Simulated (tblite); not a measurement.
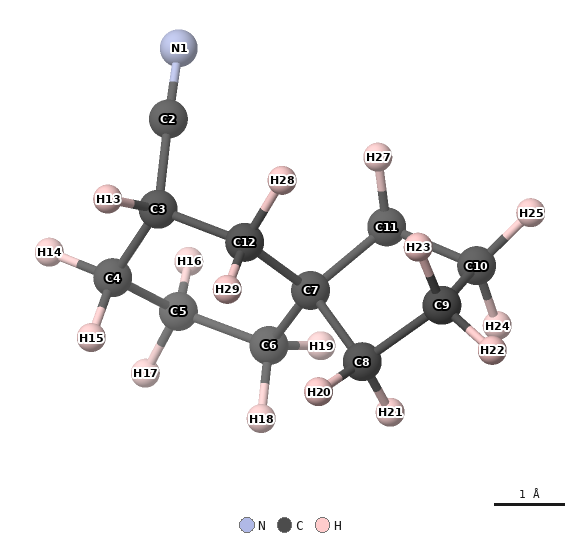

Starting structure of C$_{11}$H$_{17}$N. The picture is a ball-and-stick view, seen at a tilt.

Theory: tblite, GFN2-xTB geometry optimisation, gas phase.

```xyz
29

N    -2.3471    2.8427    0.6591
C    -2.1843    1.6983    0.7672
C    -1.9339    0.2480    0.9069
C    -2.5466   -0.5009   -0.2374
C    -1.7352   -0.3474   -1.4601
C    -0.2790   -0.6298   -1.3222
C     0.3583   -0.1378   -0.0646
C     1.4525   -1.1747    0.2589
C     2.5011   -0.3238    0.9342
C     2.6102    0.7776   -0.1108
C     1.1399    1.1411   -0.2710
C    -0.5178   -0.0680    1.1393
H    -2.4951   -0.1046    1.8359
H    -3.5975   -0.2359   -0.4470
H    -2.5464   -1.5832    0.0521
H    -1.8953    0.6263   -1.9486
H    -2.1141   -1.1063   -2.2035
H    -0.1097   -1.7307   -1.4003
H     0.2821   -0.1547   -2.1626
H     1.0858   -2.0013    0.8865
H     1.8460   -1.4857   -0.7182
H     3.4261   -0.8929    1.0530
H     2.1334    0.1191    1.9000
H     2.9481    0.2847   -1.0415
H     3.2358    1.6250    0.2195
H     0.9131    1.5822   -1.2502
H     0.9058    1.8596    0.5544
H    -0.0925    0.7326    1.8183
H    -0.4634   -1.0313    1.6636
```

Question: Where does the relaxation end?

Answer: The largest move after the best rigid fit is that of H28, 0.71 Å. Largest moves by element: H 0.71 Å, N 0.42 Å, C 0.35 Å. Among the contacts that change: C3–C12 1.469 → 1.536 Å, C4–C5 1.475 → 1.524 Å, C6–C7 1.493 → 1.535 Å, C3–H13 1.141 → 1.099 Å. Bond angles that change, for instance: C6–C7–C12 116.4° → 108.9°, H20–C8–H21 114.5° → 107.7°, H24–C10–H25 114.9° → 108.4°. Among other motions, torsion angles change about C6–C7 by about 30°, C7–C12 by about 25°, C5–C6 by about 25°. Over 135 geometry steps the energy falls by 111.3 kJ/mol.

The structure at the end:

```xyz
29

N    -1.9326    2.8329    0.6077
C    -1.9379    1.6949    0.7239
C    -2.0143    0.2619    0.8785
C    -2.5941   -0.3640   -0.3971
C    -1.5997   -0.2309   -1.5440
C    -0.2749   -0.9011   -1.1894
C     0.3668   -0.3240    0.0806
C     1.6150   -1.1609    0.4671
C     2.7351   -0.1576    0.7312
C     2.4306    0.9539   -0.2642
C     0.9148    1.1028   -0.1489
C    -0.6585   -0.3741    1.2220
H    -2.7022    0.0810    1.7166
H    -3.5367    0.1241   -0.6554
H    -2.7981   -1.4203   -0.2057
H    -1.4427    0.8275   -1.7612
H    -2.0118   -0.6946   -2.4427
H    -0.4532   -1.9698   -1.0370
H     0.4219   -0.7963   -2.0236
H     1.4273   -1.7991    1.3301
H     1.8964   -1.8046   -0.3677
H     3.7240   -0.5934    0.5955
H     2.6663    0.2282    1.7496
H     2.7062    0.6346   -1.2709
H     2.9556    1.8818   -0.0421
H     0.4877    1.5760   -1.0307
H     0.6829    1.7346    0.7091
H    -0.2411    0.1060    2.1103
H    -0.8525   -1.4216    1.4694
```

The end point in the same view:

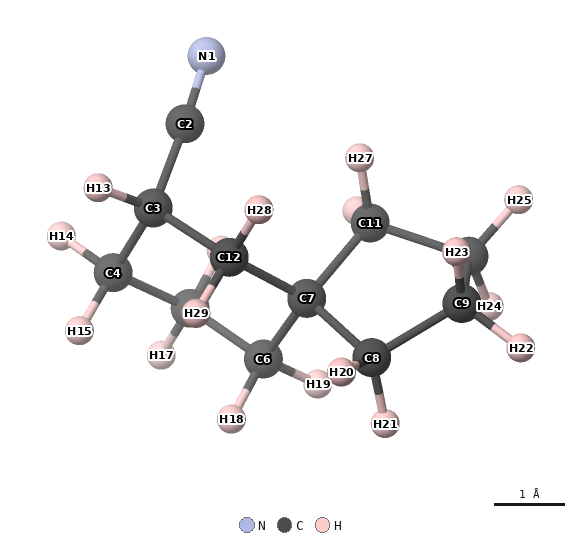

The GFN2-xTB geometry optimisation behind this (29 atoms in its input) needed 1.8 s of wall time on 2 threads of Intel Xeon Platinum 8488C, with a peak memory of 0.18 GiB. The host was shared, so the time is rough.
